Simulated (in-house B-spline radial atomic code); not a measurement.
# Ir in a hard spherical wall, part 2 of 2

What does confinement do to Ir? The free system is solved first, then the same system inside hard walls. More than one configuration is followed.

Calculated with an in-house B-spline radial atomic code; scalar-relativistic (X2C) Hartree-Fock, spin-polarised. What does confinement do to Ir? The free system is solved first, then the same system inside hard walls. More than one configuration is followed. Earlier steps stand in the parts before.

## Step 9: Wall at 3.43 bohr, configuration [Kr] 4d9 4f14 5s2 5p6 5d7 6s2 6f1

Input settings:

```ini
Z = 77
electrons = 77.0
configuration = [Kr] 4d9 4f14 5s2 5p6 5d7 6s2 6f1
hamiltonian = x2c
method = hf
spin_polarised = True
nucleus = fermi
rms_radius = 5.4032
mass_number = 193
atomic_mass = 192.962923753
speed_of_light = 137.035999084
wall_radius = 3.43
```

Main fields:

```text
{
  "status": "converged",
  "scf [iteration, energy, orbital gradient]": [
    [1, -17807.697331, 0.639],
    [2, -17808.3689224, 0.0897],
    [3, -17808.6558539, 0.0194],
    [4, -17808.6603756, 0.00724],
    [5, -17808.661015, 0.00151],
    [6, -17808.6610696, 0.000212],
    [7, -17808.6610705, 3.67e-05],
    [8, -17808.6610705, 1.57e-05],
    [9, -17808.6610705, 4.58e-06],
    [10, -17808.6610705, 5.77e-07]
  ],
  "energy [hartree]": {"total": -17808.6610705, "kinetic": 20317.9542352, "nuclear": -44744.37481, "coulomb": 6962.5232398, "exact_exchange": -344.763735492},
  "orbitals [hartree, bohr; first row names the columns]": [
    ["name", "occ", "eps", "<r>"],
    ["1s up", 1.0, -2812.5529, 0.016607],
    ["1s down", 1.0, -2812.552, 0.016607],
    ["2s up", 1.0, -497.69825, 0.072717],
    ["2s down", 1.0, -497.62337, 0.072713],
    ["2p up", 3.0, -433.95642, 0.065648],
    ["2p down", 3.0, -433.87872, 0.065641],
    ["3s up", 1.0, -118.99538, 0.18948],
    ["3s down", 1.0, -118.9565, 0.18943],
    ["3p up", 3.0, -99.956329, 0.19019],
    ["3p down", 3.0, -99.910926, 0.19011],
    ["3d up", 5.0, -78.161206, 0.17322],
    ["3d down", 5.0, -78.070988, 0.17343],
    ["4s up", 1.0, -26.824952, 0.42225],
    ["4s down", 1.0, -26.595936, 0.42242],
    ["4p up", 3.0, -20.420564, 0.44733],
    ["4p down", 3.0, -20.153181, 0.4478],
    ["4d up", 5.0, -12.259305, 0.47473],
    ["4d down", 4.0, -12.102369, 0.47515],
    ["4f up", 7.0, -3.159848, 0.52098],
    ["4f down", 7.0, -2.9882314, 0.52068],
    ["5s up", 1.0, -4.2008645, 0.98451],
    ["5s down", 1.0, -3.998315, 0.97644],
    ["5p up", 3.0, -2.4337778, 1.1344],
    ["5p down", 3.0, -2.1613294, 1.1272],
    ["5d up", 5.0, -0.29772659, 1.4869],
    ["5d down", 2.0, -0.13932705, 1.5179],
    ["6s up", 1.0, 0.12409972, 2.0407],
    ["6s down", 1.0, 0.21227563, 2.0634],
    ["6f up", 1.0, 3.0451553, 1.9338]
  ],
  "sum_r [bohr^k]": {"-1": 602.4779, "1": 44.1754, "2": 51.50725},
  "energy_minus_base [hartree]": 15.4634478
}
```

It took 0.32 s on 1 thread, shared host.

## Step 10: Wall at 1.61 bohr, configuration [Kr] 4d9 4f14 5s2 5p6 5d7 6s2 6f1

Settings: those of step 9 with these lines changed.

```diff
@@ -11,2 +11,2 @@
 speed_of_light = 137.035999084
-wall_radius = 3.43
+wall_radius = 1.61
```

Main fields:

```text
{
  "status": "converged",
  "scf [iteration, energy, orbital gradient]": [
    [1, -17749.0650362, 0.667],
    [2, -17750.4975256, 0.323],
    [3, -17752.8411161, 0.0188],
    [4, -17752.8428101, 0.007],
    [5, -17752.8432157, 0.00107],
    [6, -17752.8432211, 0.000135],
    [7, -17752.8432213, 4.91e-05],
    [8, -17752.8432213, 1.9e-05],
    [9, -17752.8432213, 4.81e-07]
  ],
  "energy [hartree]": {"total": -17752.8432213, "kinetic": 20492.7295367, "nuclear": -45167.1794867, "coulomb": 7273.16379815, "exact_exchange": -351.557069418},
  "orbitals [hartree, bohr; first row names the columns]": [
    ["name", "occ", "eps", "<r>"],
    ["1s up", 1.0, -2807.2296, 0.016607],
    ["1s down", 1.0, -2807.2274, 0.016607],
    ["2s up", 1.0, -492.63817, 0.072731],
    ["2s down", 1.0, -492.53343, 0.072726],
    ["2p up", 3.0, -428.85714, 0.065668],
    ["2p down", 3.0, -428.7484, 0.065659],
    ["3s up", 1.0, -114.32665, 0.18964],
    ["3s down", 1.0, -114.24683, 0.18956],
    ["3p up", 3.0, -95.267473, 0.19044],
    ["3p down", 3.0, -95.176152, 0.19033],
    ["3d up", 5.0, -73.426499, 0.17349],
    ["3d down", 5.0, -73.273957, 0.17369],
    ["4s up", 1.0, -22.619915, 0.42396],
    ["4s down", 1.0, -22.342655, 0.42425],
    ["4p up", 3.0, -16.229991, 0.45125],
    ["4p down", 3.0, -15.913848, 0.45178],
    ["4d up", 5.0, -8.1258744, 0.48311],
    ["4d down", 4.0, -7.9013979, 0.48408],
    ["4f up", 7.0, 0.92335528, 0.5445],
    ["4f down", 7.0, 1.151068, 0.54325],
    ["5s up", 1.0, -0.98056274, 0.90441],
    ["5s down", 1.0, -0.63557278, 0.90255],
    ["5p up", 3.0, 1.0733805, 0.9496],
    ["5p down", 3.0, 1.4885489, 0.94923],
    ["5d up", 5.0, 4.1163147, 0.98399],
    ["5d down", 2.0, 4.3594891, 0.98508],
    ["6s up", 1.0, 9.9837926, 0.98593],
    ["6s down", 1.0, 10.140782, 0.98804],
    ["6f up", 1.0, 18.22859, 0.89653]
  ],
  "sum_r [bohr^k]": {"-1": 608.0045, "1": 36.61749, "2": 28.22775},
  "energy_minus_base [hartree]": 71.281297
}
```

Wall time 0.31 s (1 thread, shared host).

## Step 11: Results against the radius

The summary covers parts 1 to 2.

| configuration | radius (bohr) | energy above the free system (eV) | highest level (eV) |
| --- | --- | --- | --- |
| [Xe] 4f14 5d7 6s2 | 9.97 | 0.0092 | -7.324 (6s down) |
| [Xe] 4f14 5d7 6s2 | 3.43 | 31.459 | 7.123 (6s down) |
| [Xe] 4f14 5d7 6s2 | 1.61 | 1239.65 | 278.42 (6s down) |
| [Kr] 4d10 4f14 5s2 5p5 5d7 6s2 6f1 | 9.97 | 69.365 | 8.698 (6f up) |
| [Kr] 4d10 4f14 5s2 5p5 5d7 6s2 6f1 | 3.43 | 167.32 | 83.483 (6f up) |
| [Kr] 4d10 4f14 5s2 5p5 5d7 6s2 6f1 | 1.61 | 1698.25 | 500.48 (6f up) |
| [Kr] 4d9 4f14 5s2 5p6 5d7 6s2 6f1 | 9.97 | 324.70 | 8.743 (6f up) |
| [Kr] 4d9 4f14 5s2 5p6 5d7 6s2 6f1 | 3.43 | 420.78 | 82.863 (6f up) |
| [Kr] 4d9 4f14 5s2 5p6 5d7 6s2 6f1 | 1.61 | 1939.66 | 496.03 (6f up) |

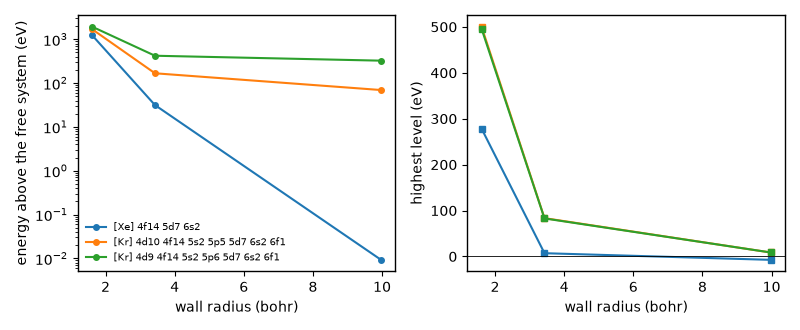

Energy above the free reference (left, logarithmic; it includes the excitation energy of the other configurations) and the highest occupied level (right).

**Reading.** For [Xe] 4f14 5d7 6s2 the energy above the free reference is 0.0092 eV at 9.97 bohr and 1239.65 eV at 1.61 bohr. Its highest level passes zero between 9.97 and 3.43 bohr; in smaller spheres the level is positive, pushed up by confinement, and the wall keeps the electron in. Of [Xe] 4f14 5d7 6s2 and [Kr] 4d10 4f14 5s2 5p5 5d7 6s2 6f1, the first stays lower at every radius that both share. At 1.61 bohr the lowest of all 3 is [Xe] 4f14 5d7 6s2. A hard wall is a crude model of an atom's surroundings.
